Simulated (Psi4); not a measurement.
# Excited-state calculation of SnO

SnO (tin(ii) oxide), SMILES [O]=[Sn], computed with TDA (PBE0)/def2-SVP, RKS, core potentials def2 (Psi4 1.11).

The geometry comes from this level: GFN2-xTB.

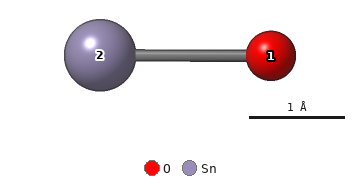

Fig. 1: The input geometry (ball-and-stick view, seen on its broad side; atoms are numbered from 1 in the order of the input). Sticks mark near contacts. Bond lengths as drawn: O–Sn 1.80 Å.

### Input file (osn.dat)
```python
memory 1.6 GB

molecule geom {
  0 1
  O      0.000000     0.000000     0.000000
  Sn     0.000000     0.000000     1.803580
  symmetry c1
}

set {
  basis def2-SVP
  reference rks
  puream true
  scf_type pk
  dft_radial_points 35
  dft_spherical_points 110
  save_jk true
}

from psi4.driver.procrouting.response.scf_response import tdscf_excitations
energy_value, wavefunction = energy('pbe0', return_wfn=True)
states = tdscf_excitations(wavefunction, states=4, tda=True)
```

Hardware: 1 thread of AMD EPYC (Zen 5), 16 GiB of memory available, shared host.

Launched with:
```bash
psi4 -i osn.dat -o osn.out -n 1
```

### The program's output
```
Psi4 1.11 release

   => Loading Basis Set <=

    Name: DEF2-SVP
    Role: ORBITAL
    Keyword: BASIS

    !!!  WARNING: ECP capability is in beta. Please check occupations closely.  !!!

         ---------------------------------------------------------
                                   SCF
                              RKS Reference
                        1 Threads,   1525 MiB Core
         ---------------------------------------------------------

  ==> Geometry <==

    Molecular point group: c1
    Full point group: C_inf_v

    Geometry (in Angstrom), charge = 0, multiplicity = 1:

       Center              X                  Y                   Z               Mass
    ------------   -----------------  -----------------  -----------------  -----------------
         O            0.000000000000     0.000000000000    -1.591300969321    15.994914619570
         SN           0.000000000000     0.000000000000     0.212279030679   119.902201630000

  Running in c1 symmetry.

  Rotational constants: A = ************  B =      0.36722  C =      0.36722 [cm^-1]
  Rotational constants: A = ************  B =  11008.99147  C =  11008.99147 [MHz]
  Nuclear repulsion =   51.639067342685109

  Charge       = 0
  Multiplicity = 1
  Electrons    = 30
  Nalpha       = 15
  Nbeta        = 15

  ==> Algorithm <==

  SCF Algorithm Type is PK.
  DIIS enabled.
  MOM disabled.
  Fractional occupation disabled.
  Guess Type is SAD.
  Energy threshold   = 1.00e-06
  Density threshold  = 1.00e-06
  Integral threshold = 1.00e-12

  ==> Primary Basis <==

  Basis Set: DEF2-SVP
    Blend: DEF2-SVP
    Number of shells: 16
    Number of basis functions: 40
    Number of Cartesian functions: 43
    Spherical Harmonics?: true
    Max angular momentum: 2

  Core potential: DEF2-SVP
    Number of shells: 4
    Number of ECP primitives: 18
    Number of ECP core electrons: 28
    Max angular momentum: 3

  ==> DFT Potential <==

   => LibXC <=

    Version 7.1.2

   => Composite Functional: PBE0 <=

    PBE0 Hyb-GGA Exchange-Correlation Functional

    Deriv               =              1
    GGA                 =           TRUE
    Meta                =          FALSE

    Exchange Hybrid     =           TRUE
    MP2 Hybrid          =          FALSE

   => Exchange Functionals <=

    0.7500   Perdew, Burke & Ernzerhof

   => Exact (HF) Exchange <=

    0.2500               HF

   => Correlation Functionals <=

    1.0000   Perdew, Burke & Ernzerhof

   => LibXC Density Thresholds  <==

    XC_HYB_GGA_XC_PBEH:  1.00E-15

   => Molecular Quadrature <=

    Radial Scheme          =       TREUTLER
    Pruning Scheme         =           NONE
    Nuclear Scheme         =       TREUTLER

    Blocking Scheme        =         OCTREE
    BS radius alpha        =              1
    Pruning alpha          =              1
    Radial Points          =             35
    Spherical Points       =            110
    Total Points           =           7286
    Total Blocks           =             89
    Max Points             =            256
    Max Functions          =             40
    Weights Tolerance      =       1.00E-15

  ==> Integral Setup <==

  Using in-core PK algorithm.
   Calculation information:
      Number of atoms:                   2
      Number of AO shells:              16
      Number of primitives:             35
      Number of atomic orbitals:        43
      Number of basis functions:        40

      Integral cutoff                 1.00e-12
      Number of threads:                 1

  Performing in-core PK
  Using 673220 doubles for integral storage.
  We computed 9312 shell quartets total.
  Whereas there are 9316 unique shell quartets.

  ==> DiskJK: Disk-Based J/K Matrices <==

    J tasked:                  Yes
    K tasked:                  Yes
    wK tasked:                  No
    Memory [MiB]:             1136
    Schwarz Cutoff:          1E-12

  Cached 100.0% of DFT collocation blocks in 0.008 [GiB].

  Minimum eigenvalue in the overlap matrix is 3.1996678683E-02.
  Reciprocal condition number of the overlap matrix is 9.7582482813E-03.
    Using symmetric orthogonalization.

  ==> Pre-Iterations <==

  SCF Guess: Superposition of Atomic Densities via on-the-fly atomic UHF (no occupation information).

   -------------------------
    Irrep   Nso     Nmo
   -------------------------
     A         40      40
   -------------------------
    Total      40      40
   -------------------------

  ==> Iterations <==

                        Total Energy        Delta E     RMS |[F,P]|

   @RKS iter SAD:  -287.65624878815794   -2.87656e+02   0.00000e+00
   @RKS iter   1:  -288.91401606537102   -1.25777e+00   2.39288e-02 ADIIS/DIIS
   @RKS iter   2:  -283.35591885040128    5.55810e+00   5.93579e-02 ADIIS/DIIS
   @RKS iter   3:  -289.28782842899460   -5.93191e+00   1.11974e-02 ADIIS/DIIS
   @RKS iter   4:  -289.33480102555382   -4.69726e-02   5.92546e-03 ADIIS/DIIS
   @RKS iter   5:  -289.34907186744829   -1.42708e-02   4.18853e-03 ADIIS/DIIS
   @RKS iter   6:  -289.36160330432790   -1.25314e-02   8.81076e-04 ADIIS/DIIS
   @RKS iter   7:  -289.36220650909570   -6.03205e-04   7.47572e-05 DIIS
   @RKS iter   8:  -289.36221059023399   -4.08114e-06   7.17611e-06 DIIS
   @RKS iter   9:  -289.36221062626981   -3.60358e-08   1.73766e-06 DIIS
   @RKS iter  10:  -289.36221062855026   -2.28044e-09   9.07431e-08 DIIS
  Energy and wave function converged.

  ==> Post-Iterations <==

   Electrons on quadrature grid:
      Ntotal   =   29.9993518591 ; deviation = -6.481e-04

    Orbital Energies [Eh]
    ---------------------

    Doubly Occupied:

       1A    -19.173514     2A     -5.155118     3A     -3.491002
       4A     -3.491002     5A     -3.480506     6A     -1.074162
       7A     -1.056252     8A     -1.056223     9A     -1.048038
      10A     -1.048038    11A     -0.861865    12A     -0.434823
      13A     -0.289180    14A     -0.289180    15A     -0.278376

    Virtual:

      16A     -0.075103    17A     -0.075103    18A      0.034477
      19A      0.155434    20A      0.239528    21A      0.239528
      22A      0.321825    23A      0.337463    24A      0.337470
      25A      0.405856    26A      0.405856    27A      0.559569
      28A      1.066991    29A      1.083152    30A      1.083152
      31A      1.365448    32A      2.688812    33A      2.690361
      34A      2.726195    35A      2.726195    36A      2.905930
      37A     14.422241    38A     14.422241    39A     14.989959
      40A     51.807532

    Final Occupation by Irrep:
              A
    DOCC [    15 ]
    NA   [    15 ]
    NB   [    15 ]

  @RKS Final Energy:  -289.36221062855026

   => Energetics <=

    Nuclear Repulsion Energy =             51.6390673426851095
    One-Electron Energy =                -583.3339770464631329
    Two-Electron Energy =                 262.5587112028205183
    DFT Exchange-Correlation Energy =     -20.2260121275928029
    Empirical Dispersion Energy =           0.0000000000000000
    VV10 Nonlocal Energy =                  0.0000000000000000
    Total Energy =                       -289.3622106285502582

Computation Completed

Properties will be evaluated at   0.000000,   0.000000,   0.000000 [a0]

Properties computed using the SCF density matrix

 Multipole Moments:

 ------------------------------------------------------------------------------------
     Multipole            Electronic (a.u.)      Nuclear  (a.u.)        Total (a.u.)
 ------------------------------------------------------------------------------------

 L = 1.  Multiply by 2.5417464519 to convert [e a0] to [Debye]
 Dipole X            :          0.0000000            0.0000000            0.0000000
 Dipole Y            :         -0.0000000            0.0000000           -0.0000000
 Dipole Z            :         16.7220877          -15.2317011            1.4903866
 Magnitude           :                                                    1.4903866

 ------------------------------------------------------------------------------------

	total time  =          0 seconds =       0.00 minutes

******************************************************************************************
**********                               WARNING                                **********
**********       The names of excited state variables changed between 1.5       **********
**********     and 1.6. For a quick solution, remove the symmetry specifier     **********
**********   from the variable name. For full details, see 'Notes on Psivars'   **********
**********                        in the documentation.                         **********
******************************************************************************************

         ---------------------------------------------------------
                         TDSCF excitation energies
         ---------------------------------------------------------

  ==> Options <==

     Residual threshold  : 1.0000e-04
     Initial guess       : denominators
     Reference           : RHF
     Solver type         : TDA (Davidson)

  ==> Requested Excitations <==

      4 singlet states with A symmetry

  ==> Seeking the lowest 4 singlet states with A symmetry

                         Generalized Davidson Solver

  ==> Options <==

    Max number of iterations        = 60
    Eigenvector tolerance           = 1.0000e-04
    Max number of expansion vectors = 800

  => Iterations <=
                           Max[D[value]]     Max[|R|]   # vectors
  DavidsonSolver iter   1:   1.53353e-01  4.86934e-02     16
  DavidsonSolver iter   2:   2.68913e-03  4.69624e-03     20
  DavidsonSolver iter   3:   1.65362e-05  4.91057e-04     24
  DavidsonSolver iter   4:   9.49292e-08  4.45750e-05     26      Converged

******************************************************************************************
**********                               WARNING                                **********
**********  Length-gauge rotatory strengths are **NOT** gauge-origin invariant  **********
******************************************************************************************

                                    Excitation Energy         Total Energy        Oscillator Strength             Rotatory Strength
     #   Sym: GS->ES (Trans)        au              eV              au          au (length)    au (velocity)    au (length)    au (velocity)
    ---- -------------------- --------------- --------------- --------------- --------------- --------------- --------------- ---------------
     1        A->A (1 A)       0.14075         3.83010        -289.22146       0.0000          0.0000         -0.0000          0.0000
     2        A->A (1 A)       0.14954         4.06911        -289.21267       0.0439          0.0020          0.0000          0.0000
     3        A->A (1 A)       0.14954         4.06911        -289.21267       0.0439          0.0020         -0.0000         -0.0000
     4        A->A (1 A)       0.15264         4.15359        -289.20957       0.0000          0.0000          0.0000         -0.0000

Contributing excitations
Only contributions with abs(coeff) > 1.00e-01 will be printed:

Excited State    1 (1 A):   0.14075 au   323.71 nm f = 0.0000
  Sums of squares: Xssq =  1.000000e+00
     13a  ->  17a     0.706272 (49.882%)
     14a  ->  16a    -0.706272 (49.882%)

Excited State    2 (1 A):   0.14954 au   304.70 nm f = 0.0439
  Sums of squares: Xssq =  1.000000e+00
     12a  ->  16a     0.136763 ( 1.870%)
     15a  ->  16a     0.988233 (97.660%)

Excited State    3 (1 A):   0.14954 au   304.70 nm f = 0.0439
  Sums of squares: Xssq =  1.000000e+00
     12a  ->  17a     0.136765 ( 1.870%)
     15a  ->  17a     0.988233 (97.660%)

Excited State    4 (1 A):   0.15264 au   298.50 nm f = 0.0000
  Sums of squares: Xssq =  1.000000e+00
     13a  ->  17a    -0.706643 (49.934%)
     14a  ->  16a    -0.706643 (49.934%)

******************************************************************************************
**********                               WARNING                                **********
**********       The names of excited state variables changed between 1.5       **********
**********     and 1.6. For a quick solution, remove the symmetry specifier     **********
**********   from the variable name. For full details, see 'Notes on Psivars'   **********
**********                        in the documentation.                         **********
******************************************************************************************

    Psi4 run time: 0:00:00.79
```

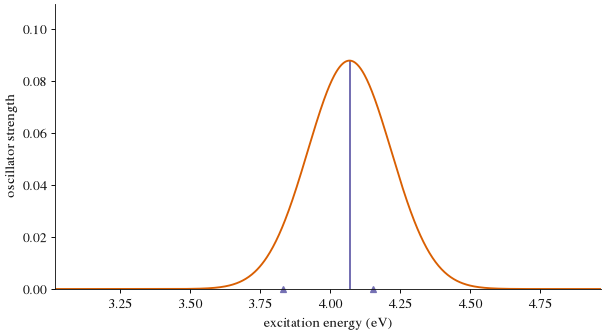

Fig. 2: Computed excitations as sticks (degenerate states added up, dark ones marked on the axis), with a Gaussian envelope of 0.35 eV full width at half maximum, scaled to the tallest. Of the 4 states the lowest lies at 3.83 eV (f = 0.000); the strongest line is at 4.07 eV, or 305 nm (f = 0.088, summed over 2 states that lie within 0.004 eV).

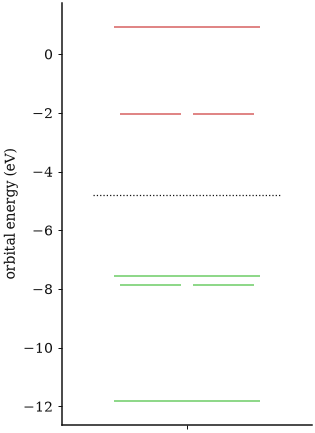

Fig. 3: Orbital energies near the frontier; the dotted line parts filled from empty levels, and levels within 0.02 eV of each other stand side by side. Highest filled −7.58 eV, lowest empty −2.04 eV, 5.54 eV apart.

### Results in brief

```tsv
quantity	value
outcome	converged
total energy	−289.362211 hartree
basis functions	40
HOMO	−7.57 eV
LUMO	−2.04 eV
dipole moment	3.79 D
lowest excitation	3.83 eV
wall time	1.4 s
peak memory	0.22 GiB
```
